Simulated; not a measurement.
## Run report: CH₅NSi, geometry relaxation (part 1 of 2)

- system: CH₅NSi
- method: PBE0/def2-SVP, RKS

Figures and captions count atoms from 1; the log counts them from 0 in places.

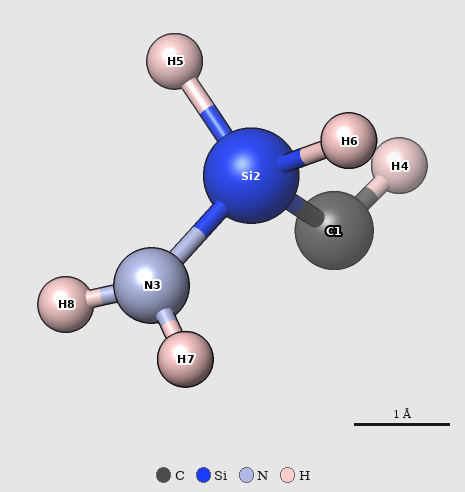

*The input geometry (ball-and-stick view, seen at a tilt; atoms are numbered from 1 in the order of the input).*

**Input file**
```yaml
crystal:
  periodic: [false, false, false]
  atoms:
    - symbol: C
      position_ang: [0.089300, 1.208600, 0.135100]
    - symbol: Si
      position_ang: [0.596500, -0.444500, 0.832600]
    - symbol: "N"
      position_ang: [0.002900, -1.803700, -0.028600]
    - symbol: H
      position_ang: [0.433000, 2.116700, 0.631600]
    - symbol: H
      position_ang: [0.099500, -0.536600, 2.232600]
    - symbol: H
      position_ang: [2.083200, -0.516700, 0.836000]
    - symbol: H
      position_ang: [0.404900, -2.086000, -0.906300]
    - symbol: H
      position_ang: [-0.953800, -2.102100, 0.056300]
basis:
  gaussian:
    orbitals: def2-SVP
hamiltonian:
  xc: pbe0
relax: {}
```

Command:
```bash
dft run run.yaml --threads 1 --pin off --max-ram 3480MiB --events-out events.jsonl --progress --plain --runs-dir runs
```

**Log**
```
The last accepted step is kept in runs//last_step.txt (removed where the run ends without a failure and the disk answers)
Functional definition: PBE0
  name "PBE0"
  parameter a = 0.25
  parameter kappa = 0.804
  parameter beta = 0.06672455060314922
  exchange = (1 - a)*pbe_x(kappa = kappa, mu = beta*pi^2/3) + a*exact_x
  correlation = pbe_c(beta = beta)
772 factors; integrals over basis functions are off by at most 6.1e-4 eV
mean field evaluation 1: about -10465.7546 eV, gradient 5.0e1 eV
mean field evaluation 2: about -10461.2572 eV, gradient 6.6e1 eV
mean field evaluation 4: about -10470.9838 eV, gradient 2.4e0 eV
mean field evaluation 8: about -10471.0018 eV, gradient 1.5e-2 eV
mean field -10471.00182099 eV, -384.8022194214 hartree, gradient 7.2e-5 eV, S^2 0.000000; 0 other end points of the search recorded, 0 dependent functions left out
the calculation of the forces begins
reference -10471.00184450 eV, -384.8022202853 hartree; 16, 16 occupied and 55, 55 virtual orbitals, 772 factors
relax step   1: F+E_penalty+E_count = -10471.00182099 eV  Δ(F+E_penalty+E_count) = +0.000e0 eV  max|allowed force component| = 4.883e-1 eV/Å  Δτ_max = 0.0000 Å  (23 SCF iters, accepted)
these checks for a lower state are left out or cut short: starts, cluster_reference, orbital_swaps, neighbouring_geometries, increment
772 factors; integrals over basis functions are off by at most 6.3e-4 eV
mean field evaluation 16: about -10471.0518 eV, gradient 1.7e-5 eV
mean field -10471.05181698 eV, -384.8040567401 hartree, gradient 2.0e-5 eV, S^2 0.000000; 0 other end points of the search recorded, 0 dependent functions left out
[... from here on the field's lines of each further geometry are left out, up to the last ...]
relax step   2: F+E_penalty+E_count = -10471.05181698 eV  Δ(F+E_penalty+E_count) = -5.000e-2 eV  max|allowed force component| = 2.238e-1 eV/Å  Δτ_max = 0.0889 Å  (26 SCF iters, accepted)
relax step   3: F+E_penalty+E_count = -10471.06794757 eV  Δ(F+E_penalty+E_count) = -1.613e-2 eV  max|allowed force component| = 4.524e-1 eV/Å  Δτ_max = 0.1429 Å  (29 SCF iters, accepted)
relax step   4: F+E_penalty+E_count = -10471.07351397 eV  Δ(F+E_penalty+E_count) = -5.566e-3 eV  max|allowed force component| = 7.581e-2 eV/Å  Δτ_max = 0.0165 Å  (27 SCF iters, accepted)
relax step   5: F+E_penalty+E_count = -10471.07384906 eV  Δ(F+E_penalty+E_count) = -3.351e-4 eV  max|allowed force component| = 3.098e-2 eV/Å  Δτ_max = 0.0102 Å  (28 SCF iters, accepted)
relax step   6: F+E_penalty+E_count = -10471.07396937 eV  Δ(F+E_penalty+E_count) = -1.203e-4 eV  max|allowed force component| = 1.916e-2 eV/Å  Δτ_max = 0.0029 Å  (25 SCF iters, accepted)
relax step   7: F+E_penalty+E_count = -10471.07456077 eV  Δ(F+E_penalty+E_count) = -5.914e-4 eV  max|allowed force component| = 4.003e-2 eV/Å  Δτ_max = 0.0204 Å  (26 SCF iters, accepted)
relax step   8: F+E_penalty+E_count = -10471.07561935 eV  Δ(F+E_penalty+E_count) = -1.059e-3 eV  max|allowed force component| = 5.183e-2 eV/Å  Δτ_max = 0.0191 Å  (26 SCF iters, accepted)
relax step   9: F+E_penalty+E_count = -10471.09637778 eV  Δ(F+E_penalty+E_count) = -2.076e-2 eV  max|allowed force component| = 2.457e-1 eV/Å  Δτ_max = 0.1231 Å  (29 SCF iters, accepted)
relax step  10: F+E_penalty+E_count = -10471.11350477 eV  Δ(F+E_penalty+E_count) = -1.713e-2 eV  max|allowed force component| = 2.120e-1 eV/Å  Δτ_max = 0.0531 Å  (29 SCF iters, accepted)
relax step  11: F+E_penalty+E_count = -10471.14970722 eV  Δ(F+E_penalty+E_count) = -3.620e-2 eV  max|allowed force component| = 8.650e-1 eV/Å  Δτ_max = 0.1970 Å  (29 SCF iters, accepted)
relax step  12: F+E_penalty+E_count = -10471.21054134 eV  Δ(F+E_penalty+E_count) = -6.083e-2 eV  max|allowed force component| = 1.267e0 eV/Å  Δτ_max = 0.1324 Å  (30 SCF iters, accepted)
relax step  13: F+E_penalty+E_count = -10471.43602246 eV  Δ(F+E_penalty+E_count) = -2.255e-1 eV  max|allowed force component| = 1.390e0 eV/Å  Δτ_max = 0.1906 Å  (29 SCF iters, accepted)
relax step  14: F+E_penalty+E_count = -10471.97001896 eV  Δ(F+E_penalty+E_count) = -5.340e-1 eV  max|allowed force component| = 1.776e0 eV/Å  Δτ_max = 0.1972 Å  (28 SCF iters, accepted)
relax step  15: F+E_penalty+E_count = -10472.61297400 eV  Δ(F+E_penalty+E_count) = -6.430e-1 eV  max|allowed force component| = 1.378e0 eV/Å  Δτ_max = 0.1941 Å  (28 SCF iters, accepted)
relax step  16: F+E_penalty+E_count = -10472.91697501 eV  Δ(F+E_penalty+E_count) = -3.040e-1 eV  max|allowed force component| = 9.724e-1 eV/Å  Δτ_max = 0.1948 Å  (29 SCF iters, accepted)
relax step  17: F+E_penalty+E_count = -10473.23252196 eV  Δ(F+E_penalty+E_count) = -3.155e-1 eV  max|allowed force component| = 1.249e0 eV/Å  Δτ_max = 0.1960 Å  (28 SCF iters, accepted)
relax step  18: F+E_penalty+E_count = -10473.54438822 eV  Δ(F+E_penalty+E_count) = -3.119e-1 eV  max|allowed force component| = 8.469e-1 eV/Å  Δτ_max = 0.1953 Å  (28 SCF iters, accepted)
relax step  19: F+E_penalty+E_count = -10473.73692542 eV  Δ(F+E_penalty+E_count) = -1.925e-1 eV  max|allowed force component| = 2.117e0 eV/Å  Δτ_max = 0.1953 Å  (29 SCF iters, accepted)
relax step  20: F+E_penalty+E_count = -10473.99648810 eV  Δ(F+E_penalty+E_count) = -2.596e-1 eV  max|allowed force component| = 1.573e0 eV/Å  Δτ_max = 0.2000 Å  (27 SCF iters, accepted)
relax step  21: F+E_penalty+E_count = -10474.20567624 eV  Δ(F+E_penalty+E_count) = -2.092e-1 eV  max|allowed force component| = 1.274e0 eV/Å  Δτ_max = 0.1976 Å  (27 SCF iters, accepted)
relax step  22: F+E_penalty+E_count = -10474.33897887 eV  Δ(F+E_penalty+E_count) = -1.333e-1 eV  max|allowed force component| = 4.227e-1 eV/Å  Δτ_max = 0.2000 Å  (27 SCF iters, accepted)
relax step  23: F+E_penalty+E_count = -10474.36447136 eV  Δ(F+E_penalty+E_count) = -2.549e-2 eV  max|allowed force component| = 9.401e-2 eV/Å  Δτ_max = 0.1140 Å  (27 SCF iters, accepted)
relax step  24: F+E_penalty+E_count = -10474.36710487 eV  Δ(F+E_penalty+E_count) = -2.634e-3 eV  max|allowed force component| = 1.269e-1 eV/Å  Δτ_max = 0.0432 Å  (23 SCF iters, accepted)
relax step  25: F+E_penalty+E_count = -10474.36799291 eV  Δ(F+E_penalty+E_count) = -8.880e-4 eV  max|allowed force component| = 4.168e-2 eV/Å  Δτ_max = 0.0214 Å  (24 SCF iters, accepted)
relax step  26: F+E_penalty+E_count = -10474.36924928 eV  Δ(F+E_penalty+E_count) = -1.256e-3 eV  max|allowed force component| = 4.018e-2 eV/Å  Δτ_max = 0.0522 Å  (23 SCF iters, accepted)
relax step  27: F+E_penalty+E_count = -10474.36906642 eV  Δ(F+E_penalty+E_count) = +1.829e-4 eV  max|allowed force component| = 7.106e-2 eV/Å  Δτ_max = 0.0179 Å  (23 SCF iters, rejected (line search))
relax step  28: F+E_penalty+E_count = -10474.36939691 eV  Δ(F+E_penalty+E_count) = -1.476e-4 eV  max|allowed force component| = 1.728e-2 eV/Å  Δτ_max = 0.0088 Å  (24 SCF iters, accepted)
relax step  29: F+E_penalty+E_count = -10474.36951020 eV  Δ(F+E_penalty+E_count) = -1.133e-4 eV  max|allowed force component| = 1.907e-3 eV/Å  Δτ_max = 0.0170 Å  (24 SCF iters, accepted)
the calculation of the forces begins
reference -10474.36955478 eV, -384.9259813556 hartree; 16, 16 occupied and 55, 55 virtual orbitals, 772 factors
relax step  30: F+E_penalty+E_count = -10474.36953166 eV  Δ(F+E_penalty+E_count) = -2.146e-5 eV  max|allowed force component| = 9.410e-3 eV/Å  Δτ_max = 0.0135 Å  (24 SCF iters, accepted)
772 factors; integrals over basis functions are off by at most 1.2e-3 eV
mean field evaluation 192: about -10474.3689 eV, gradient 2.4e-1 eV
```

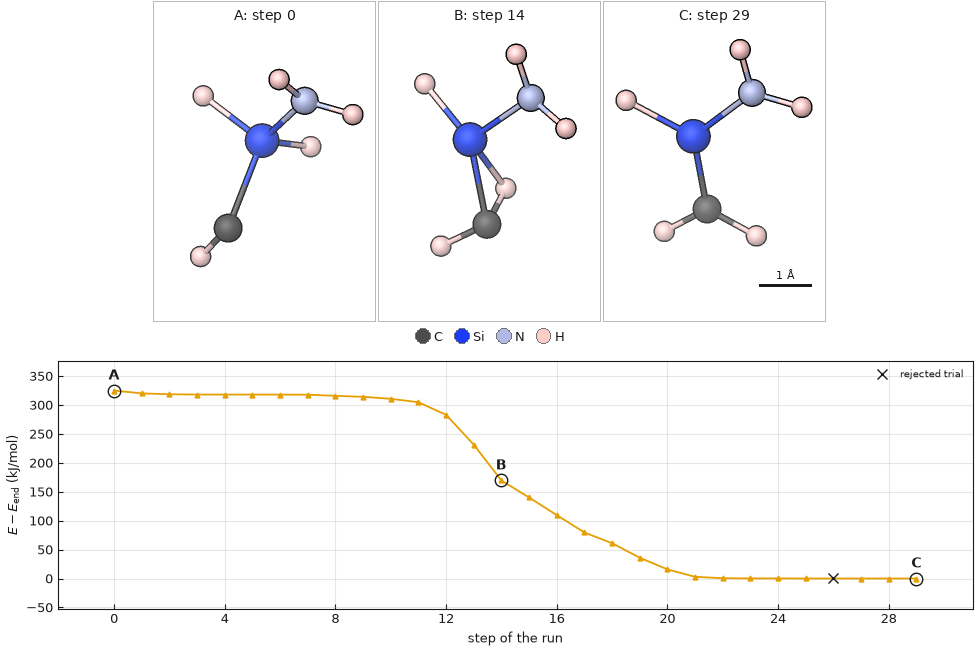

*Frames of the relaxation (ball-and-stick view, seen at an oblique angle) above the curves, on which the letters mark them (the first geometry is step 0 here and step 1 in the log).*

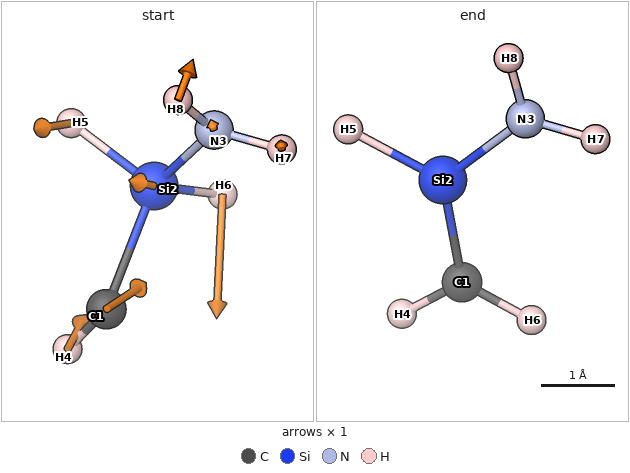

*Before (left) and after (right) the relaxation, at one scale (ball-and-stick view, seen at an oblique angle). The orange arrows give the displacements, at true length.*

The atom that moves furthest after the best rigid fit is H6 (1.82 Å). By element the largest moves are H 1.82 Å, C 1.13 Å, Si 0.55 Å, N 0.17 Å. Among the contacts that change: C1–H6 2.728 → 1.093 Å, Si2–H6 1.488 → 2.487 Å, C1–Si2 1.865 → 1.700 Å, Si2–N3 1.715 → 1.705 Å. New bonds form: C1–H6 (2.73 → 1.09 Å). Bonds break: Si2–H6 (1.49 → 2.49 Å). Among the angles that change: C1–Si2–H5 108.4° → 124.0°, C1–Si2–N3 114.9° → 127.3°, Si2–N3–H7 121.5° → 123.8°. The energy falls by 324.9 kJ/mol in 29 geometry steps. The largest force component goes from 0.49 to 0.0094 eV/Å. The line search rejected the trial step at point 26 (counted from 0) and went back. (Atoms are counted from 1 in the order of the input.)

```
mean field -10474.36953166 eV, -384.9259805060 hartree, gradient 9.3e-6 eV, S^2 0.000000; 1 other end points of the search recorded, 0 dependent functions left out
the calculation of the forces begins
reference -10474.36955478 eV, -384.9259813556 hartree; 16, 16 occupied and 55, 55 virtual orbitals, 772 factors
Total energy: -10474.36955478 eV, -384.9259813556 hartree
Atom 0 at     1.047171     0.875343     0.515720 Å, force    -0.001616     0.001544    -0.002741 eV/Å
Atom 1 at     0.102250    -0.481538     0.912368 Å, force    -0.001421    -0.000857     0.000950 eV/Å
Atom 2 at    -0.092477    -1.907248    -0.002775 Å, force    -0.007120    -0.008554     0.003805 eV/Å
Atom 3 at     1.077187     1.724221     1.203762 Å, force     0.000189    -0.000590    -0.000100 eV/Å
Atom 4 at    -0.701968    -0.598368     2.153240 Å, force     0.000900     0.000028     0.001070 eV/Å
Atom 5 at     1.640614     0.970069    -0.396731 Å, force     0.001798    -0.000249     0.001543 eV/Å
Atom 6 at     0.356988    -2.069228    -0.894668 Å, force    -0.000434    -0.000732     0.000416 eV/Å
Atom 7 at    -0.674266    -2.677552     0.298383 Å, force     0.007704     0.009410    -0.004943 eV/Å
Dipole moment:    -0.198330    -0.505239    -0.109509 e Å
```

**Trajectory as extended XYZ (Å, eV, eV/Å), 30 frames, from step=1 to step=30**
```
8
Properties=species:S:1:pos:R:3:forces:R:3 step=1 energy=-10471.00182
C     0.0893    1.2086    0.1351   -0.3396  -0.3600  -0.4856
Si    0.5965   -0.4445    0.8326   -0.0946   0.0867  -0.1330
N     0.0029   -1.8037   -0.0286    0.2200  -0.1499   0.3050
H     0.4330    2.1167    0.6316    0.3399   0.4296   0.4883
H     0.0995   -0.5366    2.2326   -0.1799   0.0531   0.2197
H     2.0832   -0.5167    0.8360    0.2673   0.0559  -0.0955
H     0.4049   -2.0860   -0.9063    0.1036  -0.0548  -0.2973
H    -0.9538   -2.1021    0.0563   -0.3168  -0.0606  -0.0016
8
Properties=species:S:1:pos:R:3:forces:R:3 step=2 energy=-10471.05182
C     0.0869    1.2288    0.1301   -0.1569   0.0741  -0.2238
Si    0.5812   -0.4378    0.8101    0.0122   0.0374   0.0209
N     0.0133   -1.8358   -0.0143    0.0859  -0.1038   0.1207
H     0.4810    2.0938    0.7028    0.1163  -0.0517   0.1644
H     0.0539   -0.4959    2.2132   -0.0473   0.0163   0.0523
H     2.0805   -0.4768    0.7865    0.0653   0.0190  -0.0274
H     0.4106   -2.1128   -0.9018    0.0236   0.0049  -0.0968
H    -0.9518   -2.1277    0.0627   -0.0990   0.0038  -0.0102
8
Properties=species:S:1:pos:R:3:forces:R:3 step=3 energy=-10471.06795
C     0.0662    1.2508    0.0986    0.1872   0.4524   0.2713
Si    0.5609   -0.4193    0.7818    0.0347  -0.2033   0.0546
N     0.0298   -1.8677    0.0092   -0.0281  -0.0356  -0.0385
H     0.5459    2.0065    0.7955   -0.2154  -0.3051  -0.3133
H     0.0154   -0.4435    2.1874    0.0458   0.0167  -0.0472
H     2.0684   -0.4231    0.7414   -0.0595   0.0176   0.0259
H     0.4153   -2.1271   -0.8937   -0.0180   0.0282   0.0480
H    -0.9464   -2.1409    0.0691    0.0533   0.0291  -0.0007
8
Properties=species:S:1:pos:R:3:forces:R:3 step=4 energy=-10471.07351
C     0.0702    1.2523    0.1043    0.0093   0.0758   0.0092
Si    0.5614   -0.4258    0.7836    0.0236  -0.0162   0.0383
N     0.0281   -1.8700    0.0066    0.0031  -0.0065   0.0058
H     0.5378    2.0110    0.7819   -0.0291  -0.0551  -0.0402
H     0.0281   -0.4449    2.1906    0.0008  -0.0109  -0.0081
H     2.0659   -0.4235    0.7543   -0.0065  -0.0089  -0.0032
H     0.4120   -2.1243   -0.8970    0.0031   0.0114  -0.0035
H    -0.9479   -2.1392    0.0650   -0.0044   0.0103   0.0018
8
Properties=species:S:1:pos:R:3:forces:R:3 step=5 energy=-10471.07385
C     0.0693    1.2487    0.0998   -0.0073  -0.0065  -0.0178
Si    0.5647   -0.4265    0.7883   -0.0040  -0.0115   0.0041
N     0.0294   -1.8681    0.0088    0.0004  -0.0310   0.0002
H     0.5309    2.0086    0.7748    0.0106   0.0273   0.0161
H     0.0298   -0.4508    2.1939    0.0054   0.0032  -0.0001
H     2.0687   -0.4290    0.7566   -0.0013   0.0074   0.0032
H     0.4112   -2.1161   -0.8974    0.0004   0.0059  -0.0051
H    -0.9485   -2.1310    0.0645   -0.0043   0.0052  -0.0006
8
Properties=species:S:1:pos:R:3:forces:R:3 step=6 energy=-10471.07397
C     0.0703    1.2485    0.0985    0.0023  -0.0155  -0.0080
Si    0.5643   -0.4280    0.7887   -0.0052   0.0168   0.0064
N     0.0301   -1.8707    0.0099   -0.0007  -0.0192  -0.0016
H     0.5305    2.0096    0.7742    0.0037   0.0095   0.0077
H     0.0313   -0.4513    2.1949    0.0021  -0.0018  -0.0002
H     2.0681   -0.4277    0.7580    0.0008   0.0034  -0.0008
H     0.4100   -2.1144   -0.8985    0.0005   0.0040  -0.0040
H    -0.9490   -2.1304    0.0636   -0.0035   0.0027   0.0004
8
Properties=species:S:1:pos:R:3:forces:R:3 step=7 energy=-10471.07456
C     0.0863    1.2428    0.0871    0.0276  -0.0033  -0.0168
Si    0.5602   -0.4320    0.7950   -0.0400   0.0247   0.0006
N     0.0317   -1.8781    0.0140    0.0003   0.0302   0.0206
H     0.5265    2.0082    0.7721   -0.0127  -0.0123   0.0014
H     0.0331   -0.4587    2.2020    0.0040  -0.0240   0.0085
H     2.0635   -0.4153    0.7584    0.0175  -0.0019  -0.0051
H     0.4042   -2.1017   -0.9028   -0.0001  -0.0052  -0.0116
H    -0.9500   -2.1296    0.0635    0.0035  -0.0083   0.0024
```

Cost: the run behind this (8 atoms in its input) needed 51 s of wall time on one thread of Arm Neoverse V2. The host was shared with other jobs. The program was a development build.
